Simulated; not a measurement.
**Geometry relaxation, with input and output: C₂H₆O₃S (part 1 of 2)**

C₂H₆O₃S (dimethyl sulfite), SMILES COS(=O)OC, computed with HF/cc-pVDZ, RHF.

The geometry comes from this level: PBE0-D4/def2-TZVP. Figures and captions count atoms from 1; the log counts them from 0 in places.

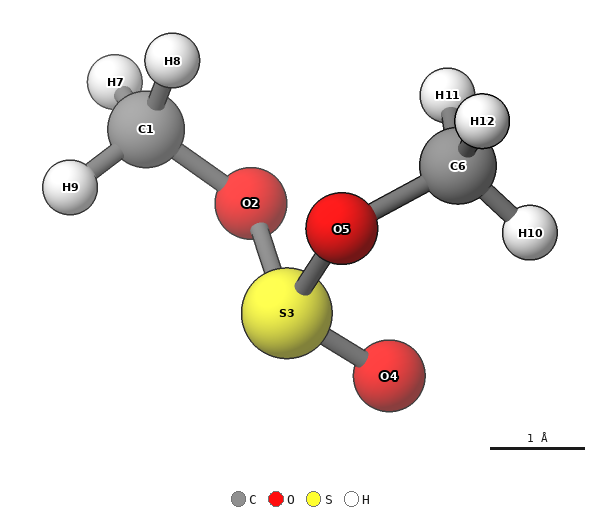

**Figure 1.** The structure as given in the input (ball-and-stick view, seen at a tilt; atoms are numbered from 1 in the order of the input). Bond lengths as drawn: C–H 1.09 Å, C–O 1.42 to 1.43 Å and O–S 1.44 to 1.63 Å.

Input:
```yaml
crystal:
  periodic: [false, false, false]
  atoms:
    - {symbol: C, position_ang: [-1.140150, -1.448190, 0.686670]}
    - {symbol: O, position_ang: [-0.338820, -1.161560, -0.455050]}
    - {symbol: S, position_ang: [1.199130, -0.739170, -0.113760]}
    - {symbol: O, position_ang: [1.781070, -0.580910, -1.422670]}
    - {symbol: O, position_ang: [0.939620, 0.723290, 0.515360]}
    - {symbol: C, position_ang: [0.489430, 1.751500, -0.374670]}
    - {symbol: H, position_ang: [-2.002510, -2.005860, 0.325640]}
    - {symbol: H, position_ang: [-1.471570, -0.526130, 1.170270]}
    - {symbol: H, position_ang: [-0.594160, -2.058900, 1.412250]}
    - {symbol: H, position_ang: [1.184730, 1.864290, -1.206450]}
    - {symbol: H, position_ang: [-0.506220, 1.519170, -0.756880]}
    - {symbol: H, position_ang: [0.459460, 2.662460, 0.219290]}
basis:
  gaussian:
    orbitals: cc-pVDZ
relax:
  f_tol: 0.002
magnetization:
  spin_polarized: false
hamiltonian:
  xc: hf
accuracy: medium
```

Hardware: 1 thread of Arm Neoverse V2, 24 GiB of memory available, shared host.

Launched with:
```bash
dft run run.yaml --threads 1 --pin off --max-ram 3480MiB --events-out events.jsonl --progress --plain --runs-dir runs
```

Output:
```
The last accepted step is kept in runs//last_step.txt (removed where the run ends without a failure and the disk answers)
Functional definition: HF
  name "HF"
  exchange = exact_x
  correlation = 0
1255 factors; integrals over basis functions are off by at most 3.2e-4 eV
mean field evaluation 1: about -19077.4397 eV, gradient 4.8e1 eV
mean field evaluation 2: about -19077.6518 eV, gradient 4.8e1 eV
mean field evaluation 4: about -19082.2675 eV, gradient 5.2e0 eV
mean field evaluation 8: about -19082.3447 eV, gradient 4.5e-1 eV
mean field -19082.34558753 eV, -701.2632658633 hartree, gradient 3.8e-5 eV, S^2 0.000000; 0 other end points of the search recorded, 0 dependent functions left out
the calculation of the forces begins
reference -19082.34558753 eV, -701.2632658633 hartree; 29, 29 occupied and 89, 89 virtual orbitals, 1255 factors
relax step   1: F+E_penalty+E_count = -19082.34558753 eV  Δ(F+E_penalty+E_count) = +0.000e0 eV  max|allowed force component| = 5.903e-1 eV/Å  Δτ_max = 0.0000 Å  (39 SCF iters, accepted)
these checks for a lower state are left out or cut short: starts, cluster_reference, orbital_swaps, neighbouring_geometries, increment
1255 factors; integrals over basis functions are off by at most 3.1e-4 eV
mean field evaluation 16: about -19082.3595 eV, gradient 8.2e-1 eV
mean field -19082.36088033 eV, -701.2638278632 hartree, gradient 6.5e-5 eV, S^2 0.000000; 0 other end points of the search recorded, 0 dependent functions left out
the calculation of the forces begins
reference -19082.36088033 eV, -701.2638278632 hartree; 29, 29 occupied and 89, 89 virtual orbitals, 1255 factors
relax step   2: F+E_penalty+E_count = -19082.36088033 eV  Δ(F+E_penalty+E_count) = -1.529e-2 eV  max|allowed force component| = 2.653e-1 eV/Å  Δτ_max = 0.0269 Å  (37 SCF iters, accepted)
these checks for a lower state are left out or cut short: starts, cluster_reference, orbital_swaps, neighbouring_geometries, increment
1255 factors; integrals over basis functions are off by at most 3.0e-4 eV
mean field -19082.36486490 eV, -701.2639742934 hartree, gradient 6.6e-5 eV, S^2 0.000000; 0 other end points of the search recorded, 0 dependent functions left out
the calculation of the forces begins
reference -19082.36486490 eV, -701.2639742934 hartree; 29, 29 occupied and 89, 89 virtual orbitals, 1255 factors
relax step   3: F+E_penalty+E_count = -19082.36486490 eV  Δ(F+E_penalty+E_count) = -3.985e-3 eV  max|allowed force component| = 4.559e-2 eV/Å  Δτ_max = 0.0391 Å  (37 SCF iters, accepted)
these checks for a lower state are left out or cut short: starts, cluster_reference, orbital_swaps, neighbouring_geometries, increment
1255 factors; integrals over basis functions are off by at most 3.0e-4 eV
mean field evaluation 32: about -19082.3654 eV, gradient 5.8e-3 eV
mean field -19082.36543947 eV, -701.2639954088 hartree, gradient 6.6e-5 eV, S^2 0.000000; 0 other end points of the search recorded, 0 dependent functions left out
the calculation of the forces begins
reference -19082.36543947 eV, -701.2639954088 hartree; 29, 29 occupied and 89, 89 virtual orbitals, 1255 factors
relax step   4: F+E_penalty+E_count = -19082.36543947 eV  Δ(F+E_penalty+E_count) = -5.746e-4 eV  max|allowed force component| = 3.238e-2 eV/Å  Δτ_max = 0.0243 Å  (37 SCF iters, accepted)
these checks for a lower state are left out or cut short: starts, cluster_reference, orbital_swaps, neighbouring_geometries, increment
1255 factors; integrals over basis functions are off by at most 2.9e-4 eV
mean field -19082.36612505 eV, -701.2640206033 hartree, gradient 6.6e-5 eV, S^2 0.000000; 0 other end points of the search recorded, 0 dependent functions left out
the calculation of the forces begins
reference -19082.36612505 eV, -701.2640206033 hartree; 29, 29 occupied and 89, 89 virtual orbitals, 1255 factors
relax step   5: F+E_penalty+E_count = -19082.36612505 eV  Δ(F+E_penalty+E_count) = -6.856e-4 eV  max|allowed force component| = 4.802e-2 eV/Å  Δτ_max = 0.0559 Å  (36 SCF iters, accepted)
these checks for a lower state are left out or cut short: starts, cluster_reference, orbital_swaps, neighbouring_geometries, increment
1255 factors; integrals over basis functions are off by at most 2.8e-4 eV
mean field -19082.36644426 eV, -701.2640323341 hartree, gradient 6.6e-5 eV, S^2 0.000000; 0 other end points of the search recorded, 0 dependent functions left out
the calculation of the forces begins
reference -19082.36644426 eV, -701.2640323341 hartree; 29, 29 occupied and 89, 89 virtual orbitals, 1255 factors
relax step   6: F+E_penalty+E_count = -19082.36644426 eV  Δ(F+E_penalty+E_count) = -3.192e-4 eV  max|allowed force component| = 3.781e-2 eV/Å  Δτ_max = 0.0279 Å  (37 SCF iters, accepted)
these checks for a lower state are left out or cut short: starts, cluster_reference, orbital_swaps, neighbouring_geometries, increment
1255 factors; integrals over basis functions are off by at most 2.8e-4 eV
mean field -19082.36670593 eV, -701.2640419502 hartree, gradient 6.6e-5 eV, S^2 0.000000; 0 other end points of the search recorded, 0 dependent functions left out
the calculation of the forces begins
reference -19082.36670593 eV, -701.2640419502 hartree; 29, 29 occupied and 89, 89 virtual orbitals, 1255 factors
relax step   7: F+E_penalty+E_count = -19082.36670593 eV  Δ(F+E_penalty+E_count) = -2.617e-4 eV  max|allowed force component| = 1.798e-2 eV/Å  Δτ_max = 0.0292 Å  (37 SCF iters, accepted)
these checks for a lower state are left out or cut short: starts, cluster_reference, orbital_swaps, neighbouring_geometries, increment
1255 factors; integrals over basis functions are off by at most 2.8e-4 eV
mean field -19082.36674748 eV, -701.2640434770 hartree, gradient 6.6e-5 eV, S^2 0.000000; 0 other end points of the search recorded, 0 dependent functions left out
the calculation of the forces begins
reference -19082.36674748 eV, -701.2640434770 hartree; 29, 29 occupied and 89, 89 virtual orbitals, 1255 factors
relax step   8: F+E_penalty+E_count = -19082.36674748 eV  Δ(F+E_penalty+E_count) = -4.155e-5 eV  max|allowed force component| = 8.977e-3 eV/Å  Δτ_max = 0.0122 Å  (38 SCF iters, accepted)
these checks for a lower state are left out or cut short: starts, cluster_reference, orbital_swaps, neighbouring_geometries, increment
1255 factors; integrals over basis functions are off by at most 2.8e-4 eV
mean field evaluation 64: about -19082.1096 eV, gradient 1.1e-3 eV
mean field -19082.36675423 eV, -701.2640437251 hartree, gradient 6.6e-5 eV, S^2 0.000000; 0 other end points of the search recorded, 0 dependent functions left out
the calculation of the forces begins
reference -19082.36675423 eV, -701.2640437251 hartree; 29, 29 occupied and 89, 89 virtual orbitals, 1255 factors
relax step   9: F+E_penalty+E_count = -19082.36675423 eV  Δ(F+E_penalty+E_count) = -6.750e-6 eV  max|allowed force component| = 2.638e-3 eV/Å  Δτ_max = 0.0028 Å  (38 SCF iters, accepted)
these checks for a lower state are left out or cut short: starts, cluster_reference, orbital_swaps, neighbouring_geometries, increment
1255 factors; integrals over basis functions are off by at most 2.8e-4 eV
mean field -19082.36675486 eV, -701.2640437485 hartree, gradient 6.6e-5 eV, S^2 0.000000; 0 other end points of the search recorded, 0 dependent functions left out
the calculation of the forces begins
reference -19082.36675486 eV, -701.2640437485 hartree; 29, 29 occupied and 89, 89 virtual orbitals, 1255 factors
relax step  10: F+E_penalty+E_count = -19082.36675486 eV  Δ(F+E_penalty+E_count) = -6.373e-7 eV  max|allowed force component| = 5.178e-4 eV/Å  Δτ_max = 0.0008 Å  (38 SCF iters, accepted)
1255 factors; integrals over basis functions are off by at most 2.8e-4 eV
mean field evaluation 96: about -19082.3668 eV, gradient 3.8e-5 eV
```

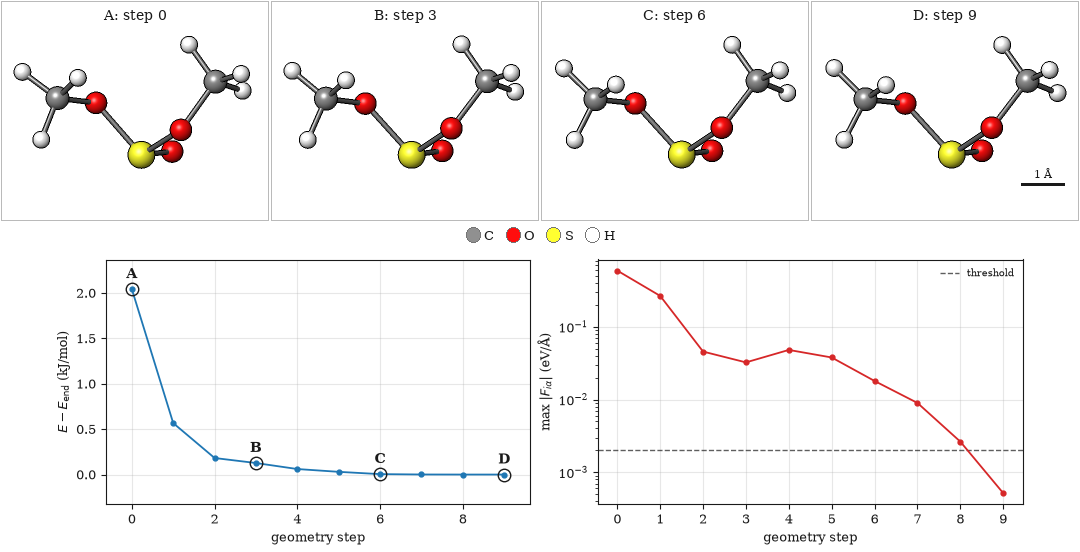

**Figure 2.** Frames of the relaxation (ball-and-stick view, seen at a tilt) above the curves, on which the letters mark them (the first geometry is step 0 here and step 1 in the log).

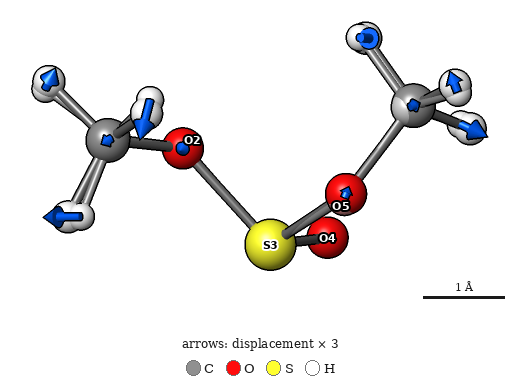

**Figure 3.** Start (faint) and end (solid) with the displacements as blue arrows, magnified 3 times (ball-and-stick view, seen at a tilt). The two geometries are laid on each other by the best rigid fit. After 9 geometry steps the energy has fallen by 2.04 kJ/mol. The largest force component goes from 0.59 to 0.00052 eV/Å. The largest moves after the best rigid fit, 0.19 Å, are those of H8 and H9. Largest moves by element: H 0.19 Å, O 0.06 Å, C 0.06 Å, S 0.03 Å. Among the contacts that change: S3–O4 1.441 → 1.450 Å, C1–O2 1.424 → 1.416 Å, O5–C6 1.432 → 1.428 Å. Among the angles that change: C1–O2–S3 114.5° → 116.8°. (Atoms are counted from 1 in the order of the input.)

```
mean field -19082.36675486 eV, -701.2640437485 hartree, gradient 6.6e-5 eV, S^2 0.000000; 1 other end points of the search recorded, 0 dependent functions left out
the calculation of the forces begins
reference -19082.36675486 eV, -701.2640437485 hartree; 29, 29 occupied and 89, 89 virtual orbitals, 1255 factors
Total energy: -19082.36675486 eV, -701.2640437485 hartree
Atom 0 at    -1.146771    -1.490426     0.726602 Å, force    -0.000518     0.000027     0.000312 eV/Å
Atom 1 at    -0.347899    -1.160297    -0.395315 Å, force     0.000286     0.000163    -0.000326 eV/Å
Atom 2 at     1.193153    -0.720739    -0.097142 Å, force     0.000007    -0.000514     0.000323 eV/Å
Atom 3 at     1.764147    -0.574666    -1.421430 Å, force    -0.000127     0.000268    -0.000123 eV/Å
Atom 4 at     0.908417     0.759265     0.485235 Å, force     0.000177    -0.000387     0.000017 eV/Å
Atom 5 at     0.505317     1.786946    -0.420439 Å, force    -0.000050     0.000421     0.000238 eV/Å
Atom 6 at    -2.067157    -1.910501     0.331502 Å, force     0.000149    -0.000032    -0.000061 eV/Å
Atom 7 at    -1.371259    -0.602936     1.318318 Å, force     0.000014    -0.000033     0.000073 eV/Å
Atom 8 at    -0.652901    -2.233369     1.356202 Å, force     0.000164     0.000105    -0.000031 eV/Å
Atom 9 at     1.279031     1.957908    -1.163790 Å, force     0.000034    -0.000029    -0.000005 eV/Å
Atom 10 at    -0.427438     1.516589    -0.912180 Å, force    -0.000066    -0.000038    -0.000184 eV/Å
Atom 11 at     0.363370     2.672217     0.192438 Å, force    -0.000070     0.000049    -0.000234 eV/Å
Dipole moment:    -0.502132     0.124744     0.551450 e Å
```

Cost: the run behind this (12 atoms in its input) took 34 s (wall time) on one thread of Arm Neoverse V2. The machine was shared, and the program was a development build.
